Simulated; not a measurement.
AsH3OZn···HF

```yaml
atoms:
  - { symbol: Zn, position_ang: [0.2946, -0.6761, 0.9354] }
  - { symbol: F, position_ang: [-0.3119, 0.0056, -2.0102] }
  - { symbol: O, position_ang: [0.5907, -2.4267, 1.0686] }
  - { symbol: H, position_ang: [-0.3831, 0.7661, -1.5120] }
  - { symbol: As, position_ang: [-0.0129, 1.7004, 1.1000] }
  - { symbol: H, position_ang: [0.4671, -2.9245, 0.2567] }
  - { symbol: H, position_ang: [0.7219, 1.9318, -0.2265] }
  - { symbol: H, position_ang: [-1.3662, 1.6234, 0.3883] }
```

Not at a stationary point (largest force 0.9 eV/Å).

Computed with RKS PBE0/def2-SVP.

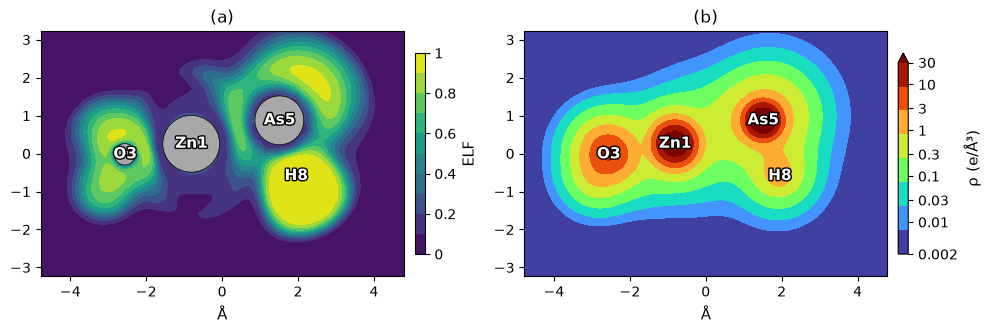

Figure 1. (a) ELF; (b) total electron density on the plane of atoms Zn1, As5 and H8. Grey discs cover the atomic cores in the ELF map.

> What do the fields say about this system?

- Atoms in the plane: Zn, O, As and H.
- Zn–O (1.78 Å): the density is about 0.85 e/Å³ at the midpoint; the ELF peaks at about 0.85 in the valence shell of O, 0.6 Å from its nucleus, and is about 0.15 at the midpoint.
- Zn–As (2.40 Å): the density is about 0.52 e/Å³ at the midpoint; the ELF peaks at about 0.75 in the valence shell of As, 1.2 Å from its nucleus, and is about 0.70 at the midpoint.
- As–H (1.53 Å): ρ is about 1.1 e/Å³ halfway; the ELF climbs to about 1 towards the hydrogen, as it does in any bond to H.
- The ELF also peaks beside O3 and As5, away from the bonds: lone-pair regions.

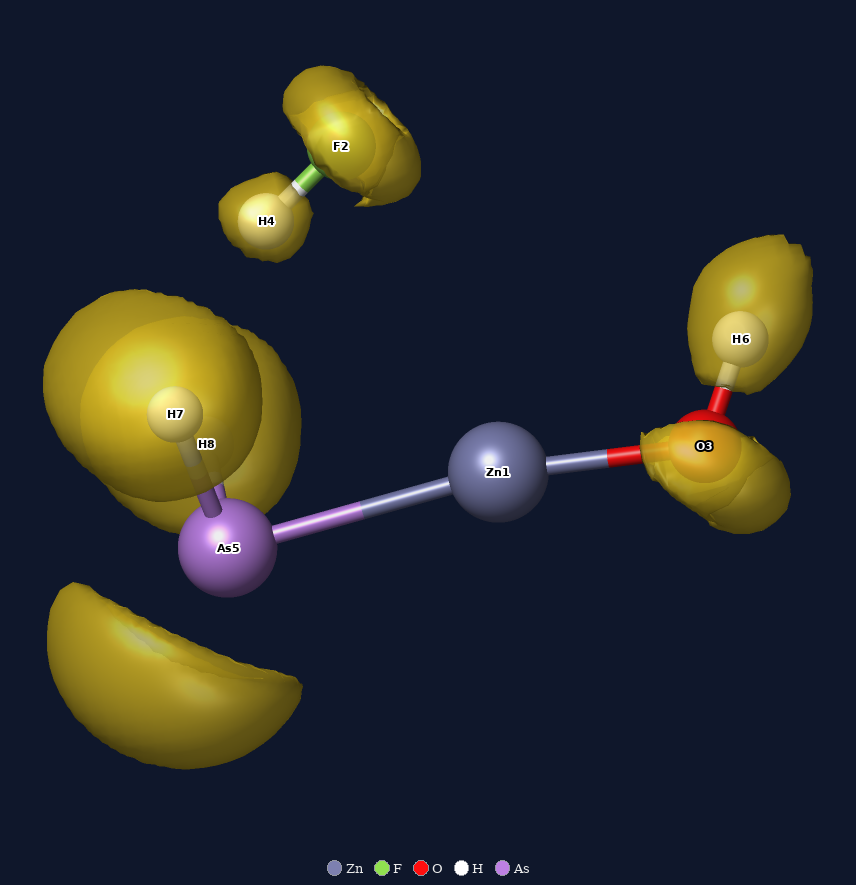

Figure 2. Isosurface of the ELF at 0.85 (yellow), seen across its widest extent. Only the valence region is drawn (cores and ρ < 0.01 e/Å³ removed).

> Identify the bonds, lone pairs and shells in this picture.

The surface consists of four regions around hydrogen nuclei, one lobe on As, pointing away from the bonds (lone pairs), one lobe on O, pointing away from the bonds (lone pairs, which may merge into one lobe) and one region wrapped around F (its valence shell). Along the contacts the grid gives the following. Zn1···F2 (3.08 Å): the ELF dips to about 0 between them.

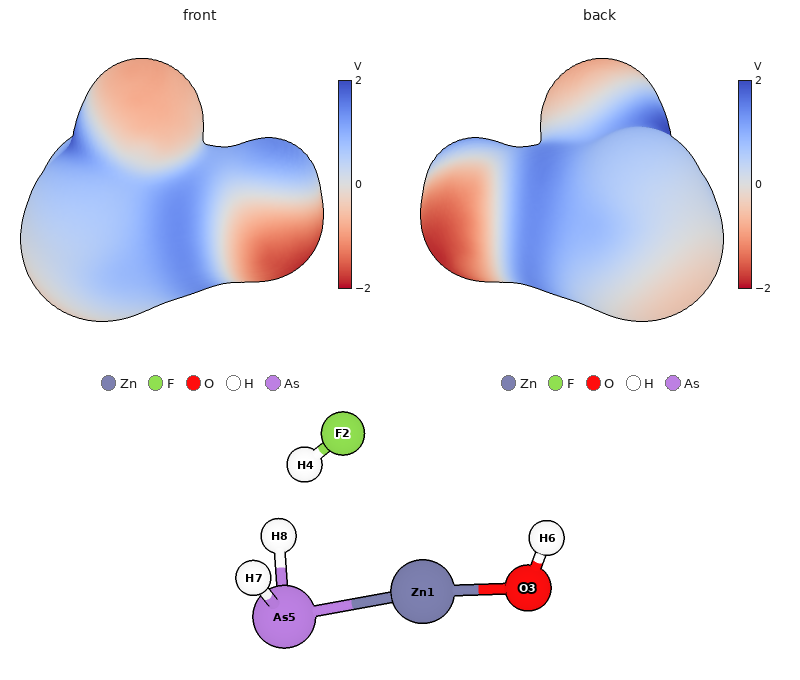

Figure 3. The electrostatic potential painted on the density surface at 0.001 e/bohr³, seen from the front and from behind; red is negative and blue positive. The bare structure is drawn below in the same view.

> Describe the electrostatic potential map.

The most negative region (about −1.8 V) lies over O3, the most positive (about +1.8 V) over H4. O3 is a likely acceptor of a hydrogen bond.

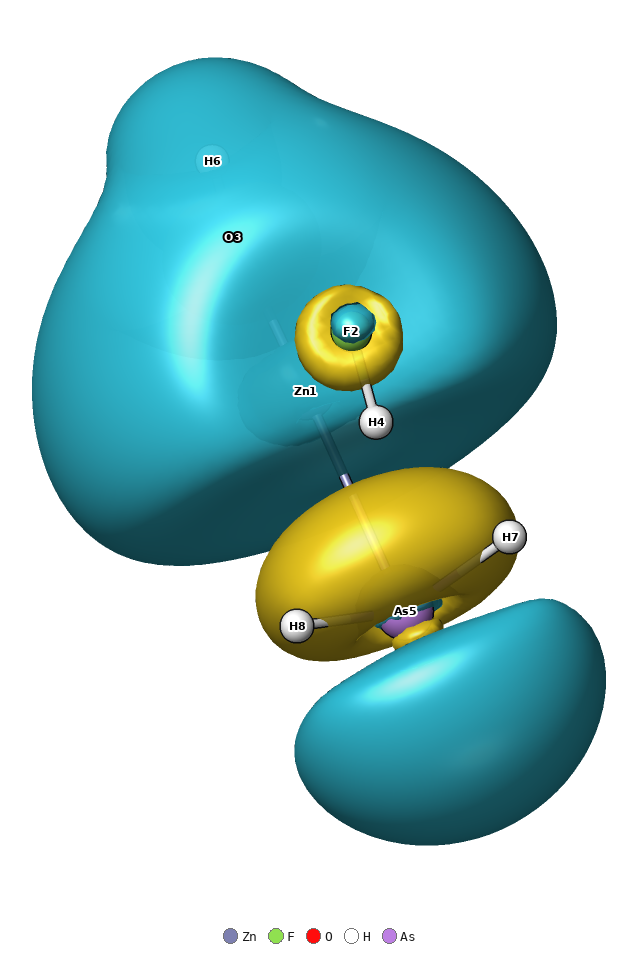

Figure 4. The LUMO at ±0.06 Å⁻³ᐟ² (yellow and cyan are the two phases), seen at an oblique angle.

> What is the character of this orbital?

It lies mainly on Zn1 (about 50 %), As5 (about 25 %) and O3 (about 10 %). Its energy is −0.65 eV.

The PBE0/def2-SVP relaxation behind this (8 atoms in its input) took 20 s (wall time) on 2 threads of AMD EPYC 9R14 (Zen 4), with a peak memory of 0.3 GiB. The command was `dft run input.yaml --threads 2 --pin off --max-ram 3072MiB --backend cpu --events-out ev --progress --plain --runs-dir out`. The host was shared, and the program was a development build.
